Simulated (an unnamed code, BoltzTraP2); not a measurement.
## Rb3SeBr (invented, antiperovskite type): band edges, effective masses and transport

How do electrons and holes move in Rb3SeBr (invented, antiperovskite type)? Find the band edges, their curvature and the transport coefficients against doping.

Program: the unnamed code. Level of theory: DFT PBEsol, scalar-relativistic, plane waves, PAW. Results are calculated unless marked as measured.

## 1. The structure

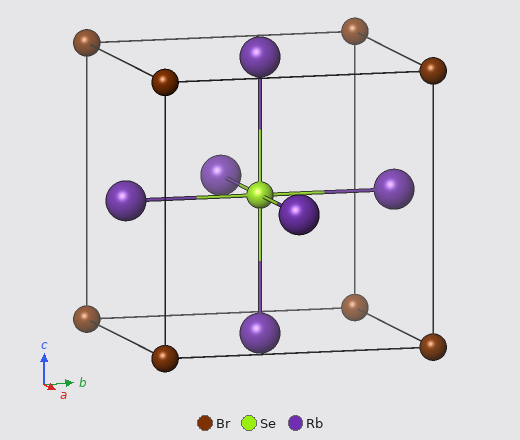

Start, viewed slightly off an axis; bromine brown, selenium green, rubidium purple. Some periodic images of atoms are drawn too.

As a file:

```cif
data_structure
_symmetry_space_group_name_H-M 'Pm-3m'
_symmetry_Int_Tables_number 221
_cell_length_a 7.0000
_cell_length_b 7.0000
_cell_length_c 7.0000
_cell_angle_alpha 90.000
_cell_angle_beta 90.000
_cell_angle_gamma 90.000
_cell_volume 343.00
loop_
_atom_site_label
_atom_site_type_symbol
_atom_site_symmetry_multiplicity
_atom_site_Wyckoff_symbol
_atom_site_fract_x
_atom_site_fract_y
_atom_site_fract_z
_atom_site_occupancy
Br1 Br 1 a 0.00000 0.00000 0.00000 1
Se1 Se 1 b 0.50000 0.50000 0.50000 1
Rb1 Rb 3 c 0.50000 0.50000 0.00000 1
```

## 2. A first look on a coarse mesh

A coarse mesh with broad smearing shows cheaply whether there is a gap and how far the cell is from rest. The later settings follow from it.

Contents of input.yaml:

```yaml
crystal:
  lattice:
    - [7.0, 0.0, 0.0]
    - [0.0, 7.0, 0.0]
    - [0.0, 0.0, 7.0]
  atoms:
    - { symbol: Br, position: [0.0, 0.0, 0.0] }
    - { symbol: Se, position: [0.5, 0.5, 0.5] }
    - { symbol: Rb, position: [0.5, 0.5, 0.0] }
    - { symbol: Rb, position: [0.5, 0.0, 0.5] }
    - { symbol: Rb, position: [0.0, 0.5, 0.5] }
kpoints:
  mp_grid: { grid: [4, 4, 4] }
hamiltonian:
  xc: pbesol
scf:
  occupations: { method: gaussian, width: 0.1 }
output:
  forces: true
  stress: true
  eigenvalues: true
```

On the command line:

```bash
> dft run input.yaml --threads 4 --pin off --max-ram 9216MiB --backend cpu --events-out ev --progress --plain --runs-dir out
```

Numbers of over 12 decimals in the logs are rounded to 6 here.

The program printed:

```text
Engine: dft, x86_64-unknown-linux-gnu
Pseudopotentials: kind: paw
Pseudopotential: Br, paw, valence charge 7, recommended cutoff 420 eV (normal), Br.paw
Pseudopotential: Se, paw, valence charge 16, recommended cutoff 420 eV (normal), Se.paw
Pseudopotential: Rb, paw, valence charge 9, recommended cutoff 420 eV (normal), Rb.paw
Functional definition: PBEsol
  exchange = pbesol_x
  correlation = pbesol_c
Crystal: 5 atoms, lattice volume = 343.000 Å³
Basis set: ecut = 420 eV, 6667 PW (Γ), exchange–correlation on 96×96×96 points (8 copies of the dense FFT grid, shifted against one another)
Bands: 30, of which v1, the nominal top of the filled ones, is band 25 counted from 1 (24 counted from 0)
Symmetry: 48 space group operations
Space group: Pm-3m (ITA 221), of the structure as read, at distance tolerance 7.0e-5 Å
k-points: 10 of 64
Non-local potential: Br, projectors of the file, l = 0: 2, l = 1: 2, l = 2: 2
Non-local potential: Se, projectors of the file, l = 0: 2, l = 1: 2, l = 2: 3, l = 3: 1
Non-local potential: Rb, projectors of the file, l = 0: 3, l = 1: 2, l = 2: 2
PAW form: soft (Blöchl's): semilocal exchange-correlation on the pseudo side does not see the compensation charge
PAW frozen core: Br, regenerated for the run's functional, and the local potential with it (the file was generated under x = pbe(κ = 0.804, μ = 0.219515), c = pbe(β = 0.066725))
PAW frozen core: Se, regenerated for the run's functional, and the local potential with it (the file was generated under x = pbe(κ = 0.804, μ = 0.219515), c = pbe(β = 0.066725))
PAW frozen core: Rb, regenerated for the run's functional, and the local potential with it (the file was generated under x = pbe(κ = 0.804, μ = 0.219515), c = pbe(β = 0.066725))
PAW one-centre angular grid: Br, 110 points (default); XC on 64 Gauss nodes
PAW one-centre angular grid: Se, 590 points (default); XC on 64 Gauss nodes
PAW one-centre angular grid: Rb, 110 points (default); XC on 64 Gauss nodes
Initial density: superposition of atomic densities (neutral atoms: chi_scale 0, normalization atom), corrected by the library's trained network
Initial wavefunctions: pseudopotential atomic-orbital guess
Functional: x = pbesol(κ = 0.804, μ = 0.123457), c = pbesol(β = 0.046)
SCF iter   1: F=—  HF=-17816.830008 eV  |F-HF|=—  |Δ(HF+E_count)|=         —  Δρ=1.28e-3  dr2=1.36e-2  ethr=1.77e-3  ⟨swp⟩=8.8  Hψ=1338  notcnv=0
preconditioner: auto → Resta (q_TF=auto, 1.979 Å⁻¹)  ε∞=2.1  [insulator: Δε(μ)=1.532 eV  Ē_g=11.235 eV  σ=0.100 eV  W_gap=1.00  n_scr=32 (ndim 8)  ℏωp=11.7 eV  f_vac=0.351  D(μ)=0.00/eV (n_scr^D=0)  ε∞_Penn≈2.1]
SCF iter   2: F=—  HF=-17816.830372 eV  |F-HF|=—  |Δ(HF+E_count)|=   3.64e-4  Δρ=5.15e-4  dr2=1.50e-3  ethr=2.73e-5  ⟨swp⟩=2.1  Hψ=524  notcnv=0  defer=1
SCF iter   3: F=—  HF=-17816.831075 eV  |F-HF|=—  |Δ(HF+E_count)|=   7.03e-4  Δρ=2.60e-4  dr2=4.93e-4  ethr=2.99e-6  ⟨swp⟩=2.0  Hψ=540  notcnv=0
automatic band count: iteration 3 solves 29 bands in place of 30: the levels show a gap, and the empty bands left out lie too high to hold charge; the band table lists the bands solved (type scf.n_extra_bands for more)
SCF iter   4: F=—  HF=-17816.831453 eV  |F-HF|=—  |Δ(HF+E_count)|=   3.79e-4  Δρ=7.72e-5  dr2=5.06e-5  ethr=9.85e-7  ⟨swp⟩=2.0  Hψ=460  notcnv=0
SCF iter   5: F=—  HF=-17816.831646 eV  |F-HF|=—  |Δ(HF+E_count)|=   1.93e-4  Δρ=2.51e-5  dr2=3.01e-6  ethr=1.01e-7  ⟨swp⟩=2.0  Hψ=540  notcnv=0
SCF iter   6: F=—  HF=-17816.831651 eV  |F-HF|=—  |Δ(HF+E_count)|=   4.67e-6  Δρ=5.35e-6  dr2=1.24e-7  ethr=6.03e-9  ⟨swp⟩=2.0  Hψ=460  notcnv=0
SCF iter   7: F=-17816.831651 eV  HF=-17816.831651 eV  |F-HF|=3.63e-8  |Δ(HF+E_count)|=   6.60e-8  Δρ=1.50e-6  dr2=1.34e-8  ethr=2.00e-10  ⟨swp⟩=7.3  Hψ=1273  notcnv=0
SCF 1 converged in 7 iterations: F = -17816.831651 eV  dr2 = 1.34e-8
  greatest PAW one-centre occupation: 1.000 electrons in one spin orbital (limit 2), on the Se atom at site 1 (counted from 0), in its partial waves of l = 2
SCF converged after 7 iterations
Free energy (F): -17816.831651 eV
Harris-Foulkes:  -17816.831651 eV  (|F-HF|=3.63e-8)
Internal energy: -17816.831651 eV  (E = F + TS)
E sigma→0 (E₀):  -17816.831651 eV
Fermi energy:    1.289062 eV
--- Per-component energies (eV) ---
  E_band       = -841.225096
  E_kinetic    = 826.184801
  E_local      = -6306.561239  (includes V_loc(G=0)·N_el)
  E_nonlocal   = 0.795757
  E_hartree    = 2577.411071
  E_xc         = -750.881162
  E_vxc        = -608.251755  (∫ρ·V_xc dr)
  E_paw        = -11778.349520  (= ΣΔE_a)
  E_vpaw       = 91.788869  (= ΣTr[D̂ρ^β])
  E_aug_tail   = -0.000587  (compensation charges beyond the density's cutoff)
  E_ewald      = -2386.902505
  E_core_change = 1.471733  (= ΣΔE_core)
  E_smearing   = -0.000000  (= −TS)
  E_closure    = -0.000000  (closes the sum)
  Σ components = -17816.831651   (vs F -17816.831651, Δ=0.00e0)
--- Forces (eV/Å), atoms counted from 1 ---
  atom   1  Br    -0.00000000     0.00000000     0.00000000
  atom   2  Se     0.00000000    -0.00000000     0.00000000
  atom   3  Rb    -0.00000000    -0.00000000    -0.00000000
  atom   4  Rb    -0.00000000    -0.00000000    -0.00000000
  atom   5  Rb     0.00000000    -0.00000000    -0.00000000
  max |Σ_I F_I| component: 2.21e-29 eV/Å
--- Stress (GPa, compression-positive) ---
       -1.470258       0.000000       0.000000
        0.000000      -1.470258       0.000000
       -0.000000       0.000000      -1.470258
  P = ⅓ Tr σ = -1.4703 GPa (-14.703 kbar)
--- Band table (eV; the first three rows and the last of 10) ---
  k-point 0: bands = [... 21 lower, -0.6631, 0.5750, 0.5750, 0.5750, 1.9945, 4.0503, 4.0503, 4.7643]
  k-point 1: bands = [... 21 lower, -0.6632, 0.2855, 0.5515, 0.5515, 2.3743, 3.9584, 4.3061, 4.8694]
  k-point 2: bands = [... 21 lower, -0.6632, 0.0486, 0.5286, 0.5286, 3.1241, 3.2632, 4.8207, 5.0127]
  k-point 9: bands = [... 21 lower, -0.6970, -0.0034, -0.0034, -0.0034, 4.4216, 4.4351, 4.4351, 4.4351]
```

Run time: 3.4 s. Hardware: 4 threads of Intel Xeon Platinum 8488C (Sapphire Rapids), shared host; peak memory 0.7 GiB.

In the SCF lines HF is the Harris–Foulkes energy and dr2 the Hartree energy of the density residual, in eV; the loop may stop once dr2 is under the threshold and the program's other checks hold. Hψ counts applications of the Hamiltonian.

Numbers from this step:

| Item | Value |
| --- | --- |
| free energy | -17816.8317 eV |
| pressure | -1.470 GPa |
| energy per atom | -3563.3663 eV |
| volume per atom | 68.60 Å³ |
| VBM k | 0, 0, 0 |
| CBM k | 0, 0, 0 |
| gap on the ground-state mesh | 1.419 eV |
| direct gap on the ground-state mesh | 1.419 eV |

The cell starts stretched (-1.5 GPa), and the mesh shows a gap of 1.42 eV.

## 3. Relaxing the structure

Gaps and masses hang on the geometry, which is therefore relaxed at this level first.

Changes to input.yaml since step 2:

```diff
@@ -16,3 +16,3 @@
 scf:
-  occupations: { method: gaussian, width: 0.1 }
+  occupations: { method: gaussian, width: 0.02 }
 output:
@@ -21 +21,6 @@
   eigenvalues: true
+relax:
+  adjacent_minimum: "off"
+  f_tol: 0.005
+  max_steps: 80
+  cell: { stress_tol: 0.05 }
```

The program printed:

```text
[...]
Crystal: 5 atoms, lattice volume = 343.000 Å³
Basis set: ecut = 420 eV, 6667 PW (Γ), exchange–correlation on 96×96×96 points (8 copies of the dense FFT grid, shifted against one another)
Bands: 30, of which v1, the nominal top of the filled ones, is band 25 counted from 1 (24 counted from 0)
Symmetry: 48 space group operations
[...]
k-points: 10 of 64
[...]
SCF iter   1: F=—  HF=-17816.830012 eV  |F-HF|=—  |Δ(HF+E_count)|=         —  Δρ=1.28e-3  dr2=1.36e-2  ethr=1.77e-3  ⟨swp⟩=9.6  Hψ=1406  notcnv=0
[...]
SCF iter   7: F=-17816.831651 eV  HF=-17816.831651 eV  |F-HF|=3.67e-8  |Δ(HF+E_count)|=   6.55e-8  Δρ=1.51e-6  dr2=1.35e-8  ethr=2.00e-10  ⟨swp⟩=11.2  Hψ=1387  notcnv=0
SCF 1 converged in 7 iterations: F = -17816.831651 eV  dr2 = 1.35e-8
[...]
relax step   1: F+E_penalty+E_count = -17816.83165123 eV  Δ(F+E_penalty+E_count) = +0.000e0 eV  max|allowed force component| = 1.659e-29 eV/Å  Δτ_max = 0.0000 Å  P = -1.470 GPa  Ω = 343.000 Å³  (7 SCF iters, dr2 threshold 1.00e-7 eV, accepted)
Crystal: 5 atoms, lattice volume = 327.196 Å³
Basis set: ecut = 420 eV, 6403 PW (Γ), exchange–correlation on 96×96×96 points (8 copies of the dense FFT grid, shifted against one another)
[...]
iter 1 solved again at ethr=2.77e-5 eV; its pass at ethr=3.10e-3 eV (dr2=1.39e-2 eV) is discarded
[...]
SCF iter   6: F=-17816.970920 eV  HF=-17816.970919 eV  |F-HF|=1.05e-6  |Δ(HF+E_count)|=   1.45e-5  Δρ=7.48e-6  dr2=3.37e-7  ethr=1.00e-9  ⟨swp⟩=6.4  Hψ=1649  notcnv=0
SCF 2 converged in 6 iterations: F = -17816.970920 eV  dr2 = 3.37e-7
relax step   2: F+E_penalty+E_count = -17816.97091966 eV  Δ(F+E_penalty+E_count) = -1.393e-1 eV  max|allowed force component| = 1.867e-30 eV/Å  Δτ_max = 0.0000 Å  P = -1.339 GPa  Ω = 327.196 Å³  energy of the carried Pulay correction = +2.704e-4 eV  (6 SCF iters, dr2 threshold 5.00e-7 eV, accepted)
Crystal: 5 atoms, lattice volume = 280.953 Å³
Basis set: ecut = 420 eV, 5449 PW (Γ), exchange–correlation on 96×96×96 points (8 copies of the dense FFT grid, shifted against one another)
[...]
SCF iter   7: F=-17817.262668 eV  HF=-17817.262667 eV  |F-HF|=1.43e-6  |Δ(HF+E_count)|=   1.04e-5  Δρ=7.20e-6  dr2=3.27e-7  ethr=1.00e-9  ⟨swp⟩=11.4  Hψ=1671  notcnv=0
SCF 3 converged in 7 iterations: F = -17817.262668 eV  dr2 = 3.27e-7
relax step   3: F+E_penalty+E_count = -17817.26266811 eV  Δ(F+E_penalty+E_count) = -2.917e-1 eV  max|allowed force component| = 1.425e-29 eV/Å  Δτ_max = 0.0000 Å  P = -0.546 GPa  Ω = 280.953 Å³  energy of the carried Pulay correction = +1.141e-3 eV  (7 SCF iters, dr2 threshold 5.00e-7 eV, accepted)
[...]
relax step   4: F+E_penalty+E_count = -17817.28575655 eV  Δ(F+E_penalty+E_count) = -2.309e-2 eV  max|allowed force component| = 2.643e-30 eV/Å  Δτ_max = 0.0000 Å  P = +0.331 GPa  Ω = 256.124 Å³  energy of the carried Pulay correction = +1.664e-3 eV  (7 SCF iters, dr2 threshold 5.00e-7 eV, accepted)
[...]
relax step   5: F+E_penalty+E_count = -17817.29341536 eV  Δ(F+E_penalty+E_count) = -7.659e-3 eV  max|allowed force component| = 9.052e-30 eV/Å  Δτ_max = 0.0000 Å  P = -0.035 GPa  Ω = 264.954 Å³  energy of the carried Pulay correction = +1.473e-3 eV  (6 SCF iters, dr2 threshold 2.73e-7 eV, accepted)
Basis set: ecut = 420 eV, 5185 PW (Γ), exchange–correlation on 90×90×90 points (8 copies of the dense FFT grid, shifted against one another)
[...]
SCF iter   7: F=-17817.292145 eV  HF=-17817.292145 eV  |F-HF|=3.64e-12  |Δ(HF+E_count)|=  8.37e-11  Δρ=3.47e-8  dr2=1.94e-12  ethr=1.00e-12  ⟨swp⟩=4.9  Hψ=1013  notcnv=0
SCF 6 converged in 7 iterations: F = -17817.292145 eV  dr2 = 1.94e-12
relax step   6: F+E_penalty+E_count = -17817.29214538 eV  Δ(F+E_penalty+E_count) = +1.270e-3 eV  max|allowed force component| = 4.036e-30 eV/Å  Δτ_max = 0.0000 Å  P = -0.036 GPa  Ω = 264.954 Å³  stress off target by 3.63e-2 GPa  SCF on the basis re-selected at this cell (its energy is not comparable with the rows above)  (7 SCF iters)
basis re-selected at this cell: Δ(F+E_penalty+E_count) = +1.270e-3 eV, ΔP = -0.002 GPa vs the last step (what re-selecting the basis moved, of the pressure what is left beyond the Pulay correction that the steps carried, after the strain that the cell walked since its last selection, with what the two solves' SCF thresholds leave and, on support functions, any second-order correction that the steps lacked; it is no measure of the basis error at this ecutwfc). The dense FFT grid was sized anew with the basis: this SCF ran on 45×45×45 points, the steps before it on 48×48×48, so part of this shift can come from that change (see relax.cell in the input reference). [rest of the remark cut]
SCF converged after 7 iterations
Free energy (F): -17817.292145 eV
[...]
Internal energy: -17817.292145 eV  (E = F + TS)
E sigma→0 (E₀):  -17817.292145 eV
Fermi energy:    2.633242 eV
[...]
--- Stress (GPa, compression-positive) ---
       -0.036254      -0.000000       0.000000
       -0.000000      -0.036254      -0.000000
        0.000000      -0.000000      -0.036254
  P = ⅓ Tr σ = -0.0363 GPa (-0.363 kbar)
--- Band table (eV; the first three rows and the last of 10) ---
  k-point 0: bands = [... 21 lower, 0.1823, 1.9569, 1.9569, 1.9569, 3.3093, 5.3665, 5.3665, 5.9724, ... 1 higher]
  k-point 1: bands = [... 21 lower, 0.1774, 1.4719, 1.9086, 1.9086, 3.7912, 5.4366, 5.6705, 6.1044, ... 1 higher]
  k-point 2: bands = [... 21 lower, 0.1725, 1.0797, 1.8629, 1.8629, 4.6803, 4.8557, 6.1890, 6.2884, ... 1 higher]
  k-point 9: bands = [... 21 lower, 0.1273, 0.9503, 0.9503, 0.9503, 5.7533, 6.0452, 6.0452, 6.0452, ... 1 higher]
--- Relaxed structure (5 steps of the walk, 5 accepted, 1 SCFs on fresh bases) ---
  F+E_penalty+E_count = -17817.29214538 eV   max|allowed force component| = 4.036e-30 eV/Å   (the final SCF, on the basis selected at the relaxed cell)
  cell:  # Å, volume = 264.9544 Å³
    - [6.422790, 0, 0]
    - [0, 6.422790, 0]
    - [0, 0, 6.422790]
  atoms:
    - { symbol: Br, position: [0, 0, 0] }
    - { symbol: Se, position: [0.5, 0.5, 0.5] }
    - { symbol: Rb, position: [0.5, 0.5, 0] }
    - { symbol: Rb, position: [0.5, 0, 0.5] }
    - { symbol: Rb, position: [0, 0.5, 0.5] }
```

Wall time 14 s (4 threads); peak memory 0.73 GiB; 49 s of CPU time.

Step by step:

| step | energy less that of the first step (eV) | largest force component (eV/Å) | pressure (GPa) | volume (Å³) |
| --- | --- | --- | --- | --- |
| 1 | 0.0000 | 0.0000 | -1.47 | 343.00 |
| 2 | -0.1393 | 0.0000 | -1.34 | 327.20 |
| 3 | -0.4310 | 0.0000 | -0.55 | 280.95 |
| 4 | -0.4541 | 0.0000 | 0.33 | 256.12 |
| 5 | -0.4618 | 0.0000 | -0.03 | 264.95 |
| 6* | -0.4605 | 0.0000 | -0.04 | 264.95 |

Relaxation steps marked * repeat the geometry before them on a plane-wave basis chosen anew for their cell, so energy and pressure can jump there.

The run keeps the 48 symmetry operations that it works with, so distortions that break them were not tested.

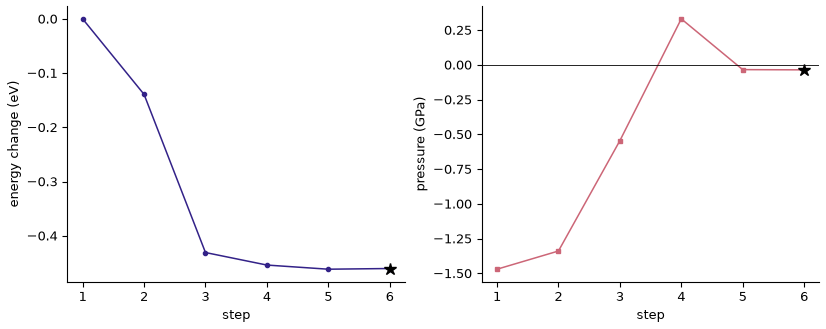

Energy and pressure along the relaxation. Stars mark steps on a basis chosen anew.

```
conventional cell, symmetrised  before  after   change
                         a (Å)   7.000  6.423   -8.2 %
                         b (Å)   7.000  6.423   -8.2 %
                         c (Å)   7.000  6.423   -8.2 %
              volume (Å³/atom)   68.60  52.99  -22.8 %
```

Final coordinates:

```xyz
5
Lattice="6.4228 0.0000 0.0000 0.0000 6.4228 0.0000 0.0000 0.0000 6.4228" Properties=species:S:1:pos:R:3 pbc="T T T"
Br    0.0000    0.0000    0.0000
Se    3.2114    3.2114    3.2114
Rb    3.2114    3.2114    0.0000
Rb    3.2114    0.0000    3.2114
Rb    0.0000    3.2114    3.2114
```

This step gave:

| Item | Value |
| --- | --- |
| free energy | -17817.2921 eV |
| pressure | -0.03625 GPa |
| energy per atom | -3563.4584 eV |
| volume per atom | 52.99 Å³ |
| gap on the ground-state mesh | 1.352 eV |
| direct gap on the ground-state mesh | 1.352 eV |

The relaxation ends with a pressure of -0.04 GPa.

## 4. Relaxation

This relaxation starts from the cell in which the run before ended, with a plane-wave basis chosen for that cell.

Changes to input.yaml since step 3:

```diff
@@ -2,5 +2,5 @@
   lattice:
-    - [7.0, 0.0, 0.0]
-    - [0.0, 7.0, 0.0]
-    - [0.0, 0.0, 7.0]
+    - [6.4227897347, 0.0, 0.0]
+    - [0.0, 6.4227897347, 0.0]
+    - [0.0, 0.0, 6.4227897347]
   atoms:
```

The program printed:

```text
[...]
Crystal: 5 atoms, lattice volume = 264.954 Å³
Basis set: ecut = 420 eV, 5185 PW (Γ), exchange–correlation on 90×90×90 points (8 copies of the dense FFT grid, shifted against one another)
Bands: 30, of which v1, the nominal top of the filled ones, is band 25 counted from 1 (24 counted from 0)
Symmetry: 48 space group operations
[...]
k-points: 10 of 64
[...]
cell:  # Å, volume = 264.9544 Å³
    - [6.4227897347, 0.0, 0.0]
    - [0.0, 6.4227897347, 0.0]
    - [0.0, 0.0, 6.4227897347]
  atoms:
    - { symbol: Br, position: [0.0, 0.0, 0.0] }
    - { symbol: Se, position: [0.500000, 0.500000, 0.500000] }
    - { symbol: Rb, position: [0.500000, 0.500000, 0.0] }
    - { symbol: Rb, position: [0.500000, 0.0, 0.500000] }
    - { symbol: Rb, position: [0.0, 0.500000, 0.500000] }
[key lines of the parts left out:]
SCF converged after 5 iterations
Free energy (F): -17817.292145 eV
Fermi energy:    2.633241 eV
P = ⅓ Tr σ = -0.0363 GPa (-0.363 kbar)
```

The job ended after 4.2 s (4 threads; peak memory 0.65 GiB).

Little changed from the start: no atom moved by 0.005 Å and no cell edge by 0.1 %.

## 5. Tight relaxation

The runs that follow take small differences, which need a base closer to rest than an ordinary relaxation gives.

Changes to input.yaml since step 4:

```diff
@@ -16,3 +16,3 @@
 scf:
-  occupations: { method: gaussian, width: 0.02 }
+  occupations: { method: fixed }
 output:
@@ -23,4 +23,4 @@
   adjacent_minimum: "off"
-  f_tol: 0.005
-  max_steps: 80
-  cell: { stress_tol: 0.05 }
+  f_tol: 0.001
+  max_steps: 60
+  cell: { stress_tol: 0.01 }
```

The program printed:

```text
[...]
Crystal: 5 atoms, lattice volume = 264.954 Å³
Basis set: ecut = 420 eV, 5185 PW (Γ), exchange–correlation on 90×90×90 points (8 copies of the dense FFT grid, shifted against one another)
Bands: 30, of which v1, the nominal top of the filled ones, is band 25 counted from 1 (24 counted from 0)
Symmetry: 48 space group operations
[...]
k-points: 10 of 64
[...]
--- Relaxed structure (3 steps of the walk, 3 accepted, 1 SCFs on fresh bases) ---
[...]
cell:  # Å, volume = 263.9919 Å³
    - [6.415003, 0, 0]
    - [0, 6.415003, 0.0]
    - [0, 0.0, 6.415003]
  atoms:
    - { symbol: Br, position: [0, 0, 0] }
    - { symbol: Se, position: [0.5, 0.5, 0.5] }
    - { symbol: Rb, position: [0.5, 0.5, 0] }
    - { symbol: Rb, position: [0.5, 0, 0.5] }
    - { symbol: Rb, position: [0, 0.5, 0.5] }
[key lines of the parts left out:]
SCF converged after 6 iterations
Free energy (F): -17817.292259 eV
Fermi energy:    1.980922 eV
P = ⅓ Tr σ = 0.0003 GPa (0.003 kbar)
```

Wall time 7.9 s (4 threads); peak memory 0.66 GiB; 27 s of CPU time.

The steps of the relaxation:

```csv
step,energy less that of the first step (eV),largest force component (eV/Å),pressure (GPa),volume (Å³)
1,0.0000,0.0000,-0.04,264.95
2,-0.0001,0.0000,-0.03,264.67
3,-0.0001,0.0000,0.00,263.99
4*,-0.0001,0.0000,0.00,263.99
```

Relaxation steps marked * repeat the geometry before them on a plane-wave basis chosen anew for their cell, so energy and pressure can jump there.

Forces are held to the 48 operations that the run works with; a distortion that breaks them can't arise in this run.

| conventional cell, symmetrised | before | after | change |
| --- | --- | --- | --- |
| a (Å) | 6.423 | 6.415 | -0.1 % |
| b (Å) | 6.423 | 6.415 | -0.1 % |
| c (Å) | 6.423 | 6.415 | -0.1 % |
| volume (Å³/atom) | 52.99 | 52.80 | -0.4 % |

Final coordinates:

```xyz
5
Lattice="6.4150 0.0000 0.0000 0.0000 6.4150 0.0000 0.0000 0.0000 6.4150" Properties=species:S:1:pos:R:3 pbc="T T T"
Br    0.0000    0.0000    0.0000
Se    3.2075    3.2075    3.2075
Rb    3.2075    3.2075    0.0000
Rb    3.2075    0.0000    3.2075
Rb    0.0000    3.2075    3.2075
```

This step gave:

* free energy: -17817.2923 eV
* pressure: 2.72e-4 GPa
* energy per atom: -3563.4585 eV
* volume per atom: 52.80 Å³
* gap on the ground-state mesh: 1.350 eV
* direct gap on the ground-state mesh: 1.350 eV

(Continued in part 2 of 3.)

[Launcher and loader lines and one remark on files are left out of these logs.]

[Logs are printed without paths, hosts, clocks, repeated set-up lines and the standing remarks that a program may print on its own settings, such as how far it seeks lower states.]

[Hosts, paths, dates, database ids (printed as entryN), source tags and the programs' standing remarks are cut or masked in the printed files.]
